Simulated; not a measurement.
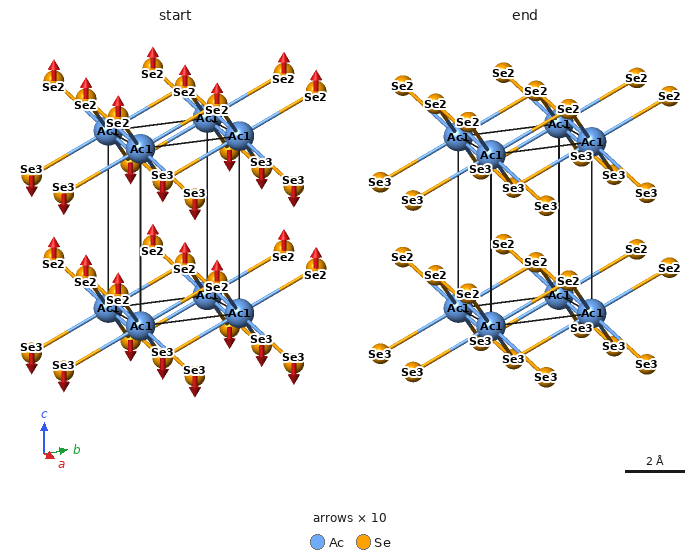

The structure of a crystal of AcSe2 (built on the CdI2 type) before (left) and after (right) a relaxation, at one scale. The red arrows give the displacements (the part carried along by the change of the cell is left out), 10 times their true length.

A ball-and-stick model of the cell of the calculation, seen slightly off an axis.

Case: volume 38.615 Å^3/atom.

These are results of DFT PBE, scalar-relativistic, plane waves, PAW, not measurements. Settings: plane-wave cutoff 600 eV; k-point mesh 8 × 8 × 6; occupations gaussian; smearing width 0.05 eV; no spin polarisation; cell relaxed at fixed volume; force threshold 0.04 eV/Å; at most 40 steps.

Describe what moved and what it gained.

Answer. The largest moves relative to the cell, 0.075 Å, are those of Se2 and Se3. Se3 goes along −c. Ac stays in place. The drawn cell changes at constant volume: a = b 4.675 → 4.753 Å (+1.7 %), c 6.121 → 5.922 Å (−3.2 %). Some distances before and after: Ac1–Se2 3.070 → 3.122 Å. The space group stays P-3m1 (No. 164). The energy falls by 13.4 meV per atom in 2 accepted moves (3 points after the start). The largest force component goes from 0.27 to 0.037 eV/Å. The pressure goes from 1.09 to −0.80 GPa. The SCF was repeated once at an unchanged geometry on a basis and grid sized afresh for the cell, which shifted the energy by less than 0.05 meV per atom at most. The run took of the order of 90 core-seconds on a shared host.
